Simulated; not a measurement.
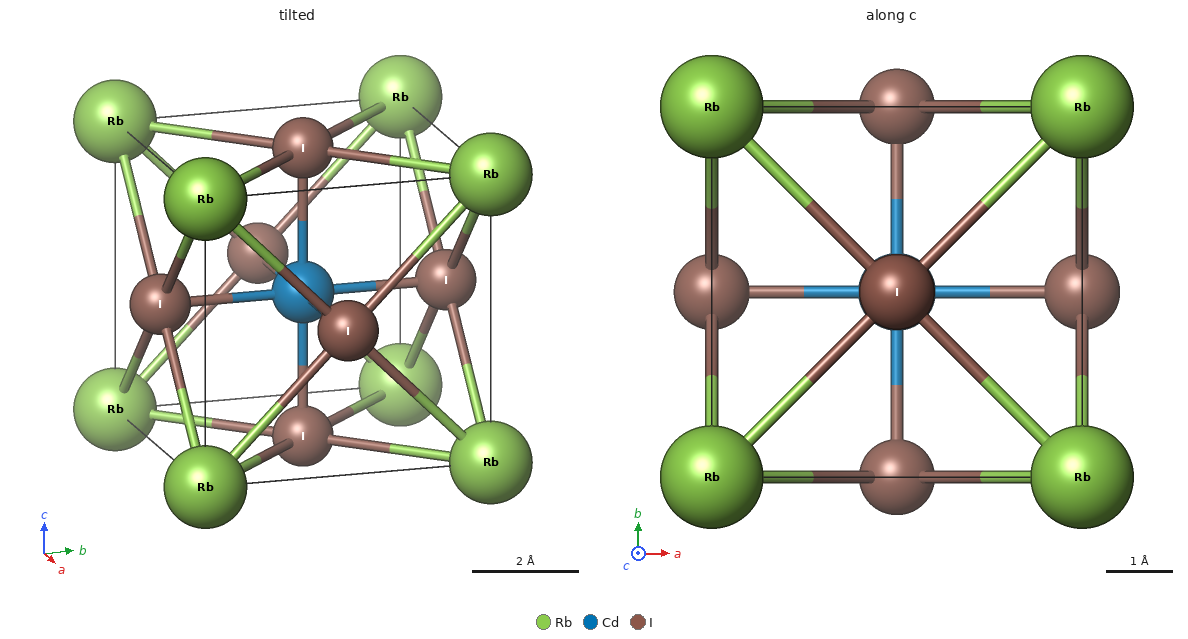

An orthographic ball-and-stick view of the structure, slightly off an axis and along the c axis. The outline marks the conventional unit cell.

RbCdI3, cubic perovskite, space group Pm-3m (No. 221), a = 5.653 Å, b = 5.653 Å, c = 5.653 Å, α = 90.00°, β = 90.00°, γ = 90.00°. The structure comes from a structure type filled with these elements by a generator (whether the compound takes this form wasn't checked). The cell was then strained or its atoms displaced on purpose. The program was used for an electronic-structure calculation on it.

This one geometry was computed with an electronic-structure code (DFT, plane waves, PAW) at three levels of theory: HSE06, PBE and r2SCAN. It was relaxed with r2SCAN and then strained.

How does the band gap change with the level of theory?

Answer. PBE: a metal; r2SCAN: a gap of 0.34 eV, indirect; HSE06: a gap of 0.68 eV, indirect.

Collect the results in a table.

Answer.
| level | cutoff (eV) | k-mesh of the run's cell | gap (eV) | pressure (GPa) |
| --- | --- | --- | --- | --- |
| HSE06 | 420 | 4×4×4 | 0.68 | 4.9 |
| PBE | 420 | 4×4×4 | metal | 5.5 |
| r2SCAN | 500 | 4×4×4 | 0.34 | 5.0 |

Gaps are taken on the k-mesh, the band path or extra points of each run.

Wall time of the runs with 5 atoms in the input: PBE single point, 6.1 s; r2SCAN single point, 14 s; HSE06 single point, 5.4 min. They ran on 2 threads (processor not recorded). The times give a sense of scale, and aren't a controlled comparison. The program was a development build.
